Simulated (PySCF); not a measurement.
# C2H11BN2: core binding energies at several levels of theory, part 3 of 4

PySCF 2.14.0. Atoms count from 0.

## (8) X-ray photoelectron lines: SCAN, X2C

What the job is given:

```
{"job": {"kind": "xps", "basis": "pcX-1"}, "charge": 0, "multiplicity": 1}
N      1.324336     0.917905    -0.459798
C      1.169194    -0.532201    -0.294572
C      0.062958    -0.872274     0.705632
B     -1.269054     0.080855     0.652576
N     -1.383086     0.702841    -0.845410
H      1.436663     1.359337     0.452591
H      2.155578     1.142363    -1.002936
H      2.121572    -1.026940    -0.016891
H      0.909563    -0.939764    -1.290237
H     -0.186892    -1.938775     0.568959
H      0.476730    -0.805127     1.727933
H     -2.318401    -0.512447     0.889174
H     -1.159844     1.081991     1.364279
H     -1.601189     0.010548    -1.561174
H     -2.083289     1.440219    -0.893040
H     -0.424163     1.094587    -1.011643
```

Method: delta-SCF UKS SCAN, pcX-1 on the ionised atom, pcseg-1 elsewhere, spin-free X2C.

Output:

```text
ground state, core basis on atom 0 (N), 135 functions
  cycle   1  E = -217.03568047  |g| = 5.86e-01
  cycle   2  E = -216.96254075  |g| = 8.03e-01
  cycle   3  E = -217.13384181  |g| = 7.30e-02
  cycle   4  E = -217.13506786  |g| = 2.77e-02
  cycle   5  E = -217.13523081  |g| = 1.14e-02
  cycle   6  E = -217.13525904  |g| = 2.43e-03
  cycle   7  E = -217.13526104  |g| = 1.02e-03
  cycle   8  E = -217.13526128  |g| = 2.30e-04
  E(ground) = -217.14586435 Eh
hole in N 1s of atom 0
  cycle   1  E = -201.55912264  |g| = 1.85e+00
  cycle   2  E = -199.30197412  |g| = 2.51e+00
  cycle   3  E = -202.03827090  |g| = 5.98e-01
  cycle   4  E = -202.21156545  |g| = 2.42e-01
  cycle   5  E = -202.24041728  |g| = 1.02e-01
  cycle   6  E = -202.24543807  |g| = 1.87e-02
  cycle   7  E = -202.24560597  |g| = 6.14e-03
  cycle   8  E = -202.24562691  |g| = 1.84e-03
  cycle   9  E = -202.24562918  |g| = 9.08e-04
  cycle  10  E = -202.24562930  |g| = 4.28e-04
  E(ion) = -202.25596896 Eh   <S^2> = 0.7648   hole on atom = 1.000   binding energy = 405.175 eV
ground state, core basis on atom 1 (C), 135 functions
  cycle   1  E = -217.13456973  |g| = 4.13e-02
  cycle   2  E = -217.13414997  |g| = 5.87e-02
  cycle   3  E = -217.13489797  |g| = 3.85e-03
  cycle   4  E = -217.13489849  |g| = 3.30e-03
  cycle   5  E = -217.13490146  |g| = 3.08e-04
  E(ground) = -217.14679689 Eh
hole in C 1s of atom 1
  cycle   1  E = -205.87668127  |g| = 1.51e+00
  cycle   2  E = -204.39932625  |g| = 2.17e+00
  cycle   3  E = -206.32438927  |g| = 4.68e-01
  cycle   4  E = -206.40853793  |g| = 2.36e-01
  cycle   5  E = -206.43111636  |g| = 8.82e-02
  cycle   6  E = -206.43428056  |g| = 1.97e-02
  cycle   7  E = -206.43450489  |g| = 6.72e-03
  cycle   8  E = -206.43454807  |g| = 3.27e-03
  cycle   9  E = -206.43455721  |g| = 1.90e-03
  cycle  10  E = -206.43456034  |g| = 7.79e-04
  cycle  11  E = -206.43456066  |g| = 1.61e-04
  E(ion) = -206.44535600 Eh   <S^2> = 0.7710   hole on atom = 1.000   binding energy = 291.201 eV
ground state, core basis on atom 2 (C), 135 functions
  cycle   1  E = -217.13489479  |g| = 4.37e-02
  cycle   2  E = -217.13456627  |g| = 5.56e-02
  cycle   3  E = -217.13531474  |g| = 2.85e-03
  cycle   4  E = -217.13531624  |g| = 2.00e-03
  cycle   5  E = -217.13531884  |g| = 4.02e-04
  E(ground) = -217.14732282 Eh
hole in C 1s of atom 2
  cycle   1  E = -205.94908952  |g| = 1.51e+00
  cycle   2  E = -205.33365384  |g| = 1.77e+00
  cycle   3  E = -206.46987079  |g| = 3.26e-01
  cycle   4  E = -206.51001158  |g| = 7.62e-02
  cycle   5  E = -206.51171625  |g| = 4.44e-02
  cycle   6  E = -206.51257355  |g| = 7.16e-03
  cycle   7  E = -206.51260055  |g| = 3.49e-03
  cycle   8  E = -206.51260802  |g| = 1.78e-03
  cycle   9  E = -206.51261048  |g| = 7.47e-04
  cycle  10  E = -206.51261156  |g| = 3.07e-04
  E(ion) = -206.52375743 Eh   <S^2> = 0.7687   hole on atom = 1.000   binding energy = 289.082 eV
ground state, core basis on atom 3 (B), 135 functions
  cycle   1  E = -217.13383110  |g| = 3.33e-02
  cycle   2  E = -217.13366506  |g| = 3.68e-02
  cycle   3  E = -217.13402161  |g| = 5.56e-03
  cycle   4  E = -217.13402996  |g| = 9.27e-04
  cycle   5  E = -217.13402979  |g| = 3.60e-04
  E(ground) = -217.14767914 Eh
hole in B 1s of atom 3
  cycle   1  E = -209.60817916  |g| = 1.17e+00
  cycle   2  E = -209.11619418  |g| = 1.41e+00
  cycle   3  E = -209.98721307  |g| = 2.54e-01
  cycle   4  E = -210.01565547  |g| = 1.12e-01
  cycle   5  E = -210.02088371  |g| = 2.92e-02
  cycle   6  E = -210.02123346  |g| = 7.78e-03
  cycle   7  E = -210.02125809  |g| = 6.07e-03
  cycle   8  E = -210.02127778  |g| = 1.91e-03
  cycle   9  E = -210.02128040  |g| = 9.38e-04
  cycle  10  E = -210.02128090  |g| = 4.90e-04
  E(ion) = -210.03649272 Eh   <S^2> = 0.7708   hole on atom = 1.000   binding energy = 193.505 eV
ground state, core basis on atom 4 (N), 135 functions
  cycle   1  E = -217.13550351  |g| = 3.44e-02
  cycle   2  E = -217.13526418  |g| = 4.61e-02
  cycle   3  E = -217.13568455  |g| = 4.21e-03
  cycle   4  E = -217.13568827  |g| = 2.27e-03
  cycle   5  E = -217.13568839  |g| = 3.35e-04
  E(ground) = -217.14564190 Eh
hole in N 1s of atom 4
  cycle   1  E = -201.50887486  |g| = 1.85e+00
  cycle   2  E = -200.71912194  |g| = 2.11e+00
  cycle   3  E = -202.09399315  |g| = 4.81e-01
  cycle   4  E = -202.14371885  |g| = 3.04e-01
  cycle   5  E = -202.18650338  |g| = 5.74e-02
  cycle   6  E = -202.18787602  |g| = 1.33e-02
  cycle   7  E = -202.18796524  |g| = 4.22e-03
  cycle   8  E = -202.18797542  |g| = 1.61e-03
  cycle   9  E = -202.18797693  |g| = 7.21e-04
  cycle  10  E = -202.18797720  |g| = 2.22e-04
  E(ion) = -202.19853965 Eh   <S^2> = 0.7648   hole on atom = 1.000   binding energy = 406.731 eV
```

Wall time 41 s (1 thread of Arm Neoverse V1, shared host); peak memory 0.47 GiB.

The holes in one table. −ε is the ground-state orbital energy:

```csv
hole,stands for,environment,ΔSCF (eV),−ε (eV),⟨S²⟩
N1s on N0,N0,amine nitrogen,405.17,385.7,0.765
C1s on C1,C1,sp3 CH2 bonded to N,291.20,274.0,0.771
C1s on C2,C2,sp3 CH2 bonded to B,289.08,272.0,0.769
B1s on B3,B3,"boron bonded to C, N, 2 H",193.51,177.8,0.771
N1s on N4,N4,donor nitrogen of a Lewis adduct,406.73,387.1,0.765
```

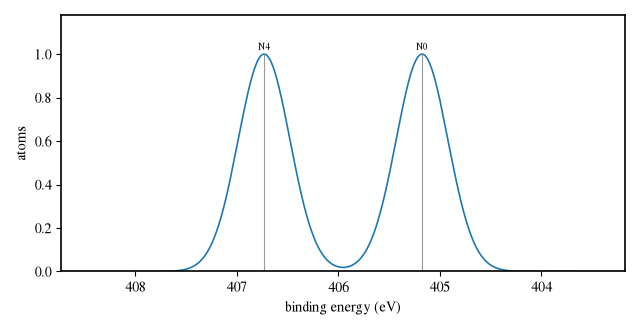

The N1s photoelectron lines, weighted by the number of atoms. Lines are broadened to a width of 0.60 eV (Gaussian).

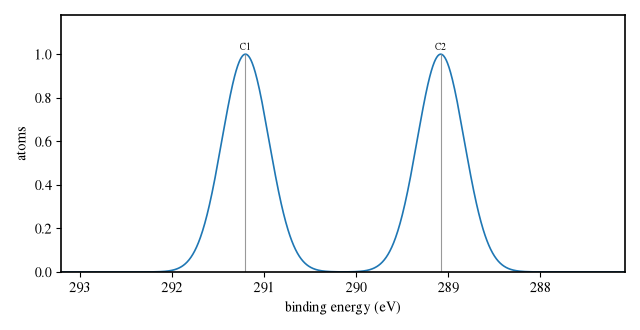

The C1s photoelectron lines, weighted by the number of atoms. Lines are broadened to a width of 0.60 eV (Gaussian).

## (9) Core holes by ΔSCF: SCAN, X2C

The job, as its differences from that of step 8:

```diff
@@ -1,2 +1,2 @@
-{"job": {"kind": "xps", "basis": "pcX-1"}, "charge": 0, "multiplicity": 1}
+{"job": {"kind": "xps", "basis": "def2-TZVP"}, "charge": 0, "multiplicity": 1}
 N      1.324336     0.917905    -0.459798
```

With the program's defaults for keys left out, this is: delta-SCF UKS SCAN, def2-TZVP on the ionised atom, pcseg-1 elsewhere, spin-free X2C.

Output:

```text
ground state, core basis on atom 0 (N), 142 functions
  cycle   1  E = -217.06072160  |g| = 5.96e-01
  cycle   2  E = -216.97525631  |g| = 8.42e-01
  cycle   3  E = -217.16167660  |g| = 8.30e-02
  cycle   4  E = -217.16324632  |g| = 3.26e-02
  cycle   5  E = -217.16347838  |g| = 1.16e-02
  cycle   6  E = -217.16350595  |g| = 2.54e-03
  cycle   7  E = -217.16350806  |g| = 1.02e-03
  cycle   8  E = -217.16350890  |g| = 2.54e-04
  E(ground) = -217.17486028 Eh
hole in N 1s of atom 0
  cycle   1  E = -201.58277948  |g| = 1.80e+00
  cycle   2  E = -199.27231562  |g| = 2.36e+00
  cycle   3  E = -202.01007046  |g| = 6.47e-01
  cycle   4  E = -202.22475486  |g| = 2.34e-01
  cycle   5  E = -202.24957346  |g| = 1.10e-01
  cycle   6  E = -202.25552793  |g| = 1.89e-02
  cycle   7  E = -202.25569763  |g| = 6.21e-03
  cycle   8  E = -202.25571942  |g| = 1.87e-03
  cycle   9  E = -202.25572161  |g| = 9.53e-04
  cycle  10  E = -202.25572160  |g| = 4.42e-04
  E(ion) = -202.26612046 Eh   <S^2> = 0.7642   hole on atom = 1.000   binding energy = 405.687 eV
ground state, core basis on atom 1 (C), 142 functions
  cycle   1  E = -217.15456326  |g| = 2.00e-02
  cycle   2  E = -217.15449011  |g| = 2.63e-02
  cycle   3  E = -217.15464306  |g| = 3.35e-03
  cycle   4  E = -217.15464421  |g| = 1.37e-03
  cycle   5  E = -217.15464417  |g| = 3.91e-04
  E(ground) = -217.16700695 Eh
hole in C 1s of atom 1
  cycle   1  E = -205.89583618  |g| = 1.47e+00
  cycle   2  E = -204.51739649  |g| = 2.03e+00
  cycle   3  E = -206.32734660  |g| = 4.71e-01
  cycle   4  E = -206.42103501  |g| = 2.05e-01
  cycle   5  E = -206.43786709  |g| = 8.52e-02
  cycle   6  E = -206.44090798  |g| = 1.95e-02
  cycle   7  E = -206.44112745  |g| = 6.48e-03
  cycle   8  E = -206.44116931  |g| = 3.32e-03
  cycle   9  E = -206.44117996  |g| = 1.73e-03
  cycle  10  E = -206.44118273  |g| = 8.95e-04
  cycle  11  E = -206.44118252  |g| = 1.69e-04
  E(ion) = -206.45202049 Eh   <S^2> = 0.7700   hole on atom = 1.000   binding energy = 291.570 eV
ground state, core basis on atom 2 (C), 142 functions
  cycle   1  E = -217.15275497  |g| = 2.13e-02
  cycle   2  E = -217.15269113  |g| = 2.60e-02
  cycle   3  E = -217.15285203  |g| = 2.52e-03
  cycle   4  E = -217.15285386  |g| = 1.33e-03
  cycle   5  E = -217.15285442  |g| = 3.04e-04
  E(ground) = -217.16536204 Eh
hole in C 1s of atom 2
  cycle   1  E = -205.96498765  |g| = 1.47e+00
  cycle   2  E = -205.37163971  |g| = 1.64e+00
  cycle   3  E = -206.45613522  |g| = 3.67e-01
  cycle   4  E = -206.51301871  |g| = 7.61e-02
  cycle   5  E = -206.51502493  |g| = 3.93e-02
  cycle   6  E = -206.51569739  |g| = 8.10e-03
  cycle   7  E = -206.51573286  |g| = 3.30e-03
  cycle   8  E = -206.51574045  |g| = 1.91e-03
  cycle   9  E = -206.51574374  |g| = 7.38e-04
  cycle  10  E = -206.51574452  |g| = 3.69e-04
  E(ion) = -206.52697029 Eh   <S^2> = 0.7676   hole on atom = 1.000   binding energy = 289.485 eV
ground state, core basis on atom 3 (B), 142 functions
  cycle   1  E = -217.14672005  |g| = 2.92e-02
  cycle   2  E = -217.14664400  |g| = 2.89e-02
  cycle   3  E = -217.14686813  |g| = 5.23e-03
  cycle   4  E = -217.14687635  |g| = 1.27e-03
  cycle   5  E = -217.14687718  |g| = 2.28e-04
  E(ground) = -217.16048264 Eh
hole in B 1s of atom 3
  cycle   1  E = -209.61725384  |g| = 1.15e+00
  cycle   2  E = -209.17169076  |g| = 1.29e+00
  cycle   3  E = -209.97609520  |g| = 2.82e-01
  cycle   4  E = -210.01524066  |g| = 1.02e-01
  cycle   5  E = -210.01952886  |g| = 2.99e-02
  cycle   6  E = -210.01992639  |g| = 6.87e-03
  cycle   7  E = -210.01995225  |g| = 4.70e-03
  cycle   8  E = -210.01996682  |g| = 1.92e-03
  cycle   9  E = -210.01997027  |g| = 8.88e-04
  cycle  10  E = -210.01997160  |g| = 4.61e-04
  E(ion) = -210.03566761 Eh   <S^2> = 0.7678   hole on atom = 1.000   binding energy = 193.876 eV
ground state, core basis on atom 4 (N), 142 functions
  cycle   1  E = -217.16432700  |g| = 1.28e-02
  cycle   2  E = -217.16432185  |g| = 1.09e-02
  cycle   3  E = -217.16434698  |g| = 4.22e-03
  cycle   4  E = -217.16434981  |g| = 1.02e-03
  cycle   5  E = -217.16435055  |g| = 1.54e-04
  E(ground) = -217.17468162 Eh
hole in N 1s of atom 4
  cycle   1  E = -201.53777594  |g| = 1.80e+00
  cycle   2  E = -200.77384699  |g| = 1.95e+00
  cycle   3  E = -202.08673734  |g| = 5.22e-01
  cycle   4  E = -202.16188269  |g| = 2.91e-01
  cycle   5  E = -202.20044141  |g| = 5.92e-02
  cycle   6  E = -202.20194508  |g| = 1.32e-02
  cycle   7  E = -202.20203122  |g| = 3.80e-03
  cycle   8  E = -202.20203900  |g| = 1.76e-03
  cycle   9  E = -202.20204080  |g| = 6.66e-04
  cycle  10  E = -202.20204203  |g| = 2.37e-04
  E(ion) = -202.21254592 Eh   <S^2> = 0.7640   hole on atom = 1.000   binding energy = 407.140 eV
```

Wall time 47 s (1 thread of Arm Neoverse V1, shared host); peak memory 0.5 GiB.

Binding energies by hole, beside the orbital energy of the ground state; the difference holds orbital relaxation and, for a density functional, its self-interaction error:

```csv
hole,stands for,environment,ΔSCF (eV),−ε (eV),⟨S²⟩
N1s on N0,N0,amine nitrogen,405.69,385.8,0.764
C1s on C1,C1,sp3 CH2 bonded to N,291.57,274.0,0.770
C1s on C2,C2,sp3 CH2 bonded to B,289.49,272.1,0.768
B1s on B3,B3,"boron bonded to C, N, 2 H",193.88,177.9,0.768
N1s on N4,N4,donor nitrogen of a Lewis adduct,407.14,387.0,0.764
```

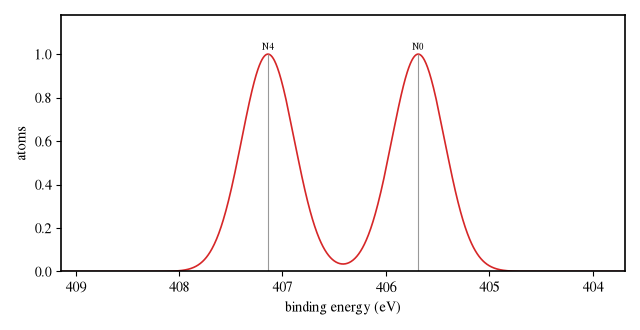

The N1s photoelectron lines, weighted by the number of atoms. Lines are broadened to a width of 0.60 eV (Gaussian).

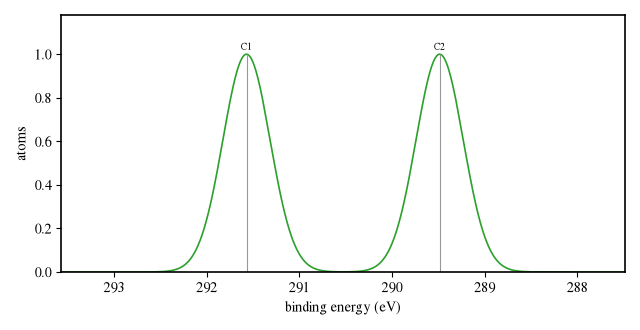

The C1s photoelectron lines, weighted by the number of atoms. Lines are broadened to a width of 0.60 eV (Gaussian).

(Continued in part 4 of 4.)
